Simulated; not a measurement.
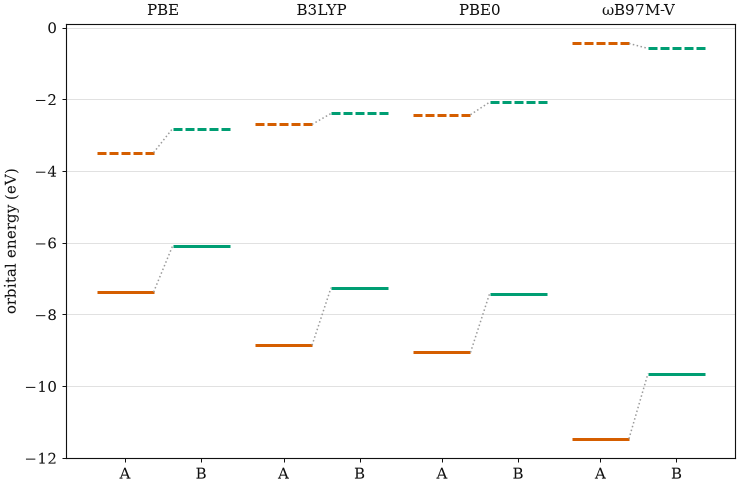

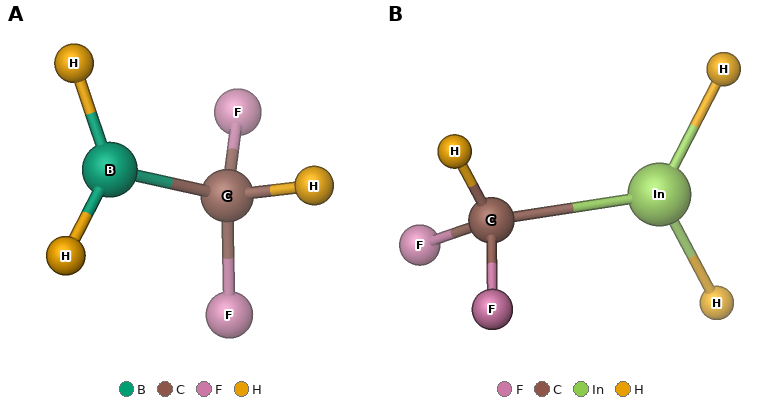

One change: A, CH₃BF₂ (SMILES BC(F)F), becomes B, CH₃F₂In (SMILES F[CH](F)[InH2]). BH₂ on C is replaced by InH₂. HOMO (solid) and LUMO (dashed) computed in def2-TZVPP at PBE0-D4/def2-TZVP geometries, both minima by their frequencies, gas phase.

What does the change do to HOMO and LUMO?

PBE: the HOMO rises by 1.29 eV, the LUMO rises by 0.67 eV, and the separation goes from 3.89 to 3.27 eV. B3LYP: the HOMO rises by 1.60 eV, the LUMO rises by 0.31 eV, and the separation goes from 6.16 to 4.86 eV. PBE0: the HOMO rises by 1.63 eV, the LUMO rises by 0.35 eV, and the separation goes from 6.63 to 5.35 eV. ωB97M-V: the HOMO rises by 1.81 eV, the LUMO falls by 0.14 eV, and the separation goes from 11.02 to 9.07 eV.

Do the functionals agree on the effect?

Not on every direction; the HOMO shift lies between 1.29 and 1.81 eV and the LUMO shift between −0.14 and 0.67 eV, while the separations themselves differ by up to 7.1 eV between functionals.

Caveats: core potentials past krypton; spin-orbit coupling is left out, and with In it can shift these values.
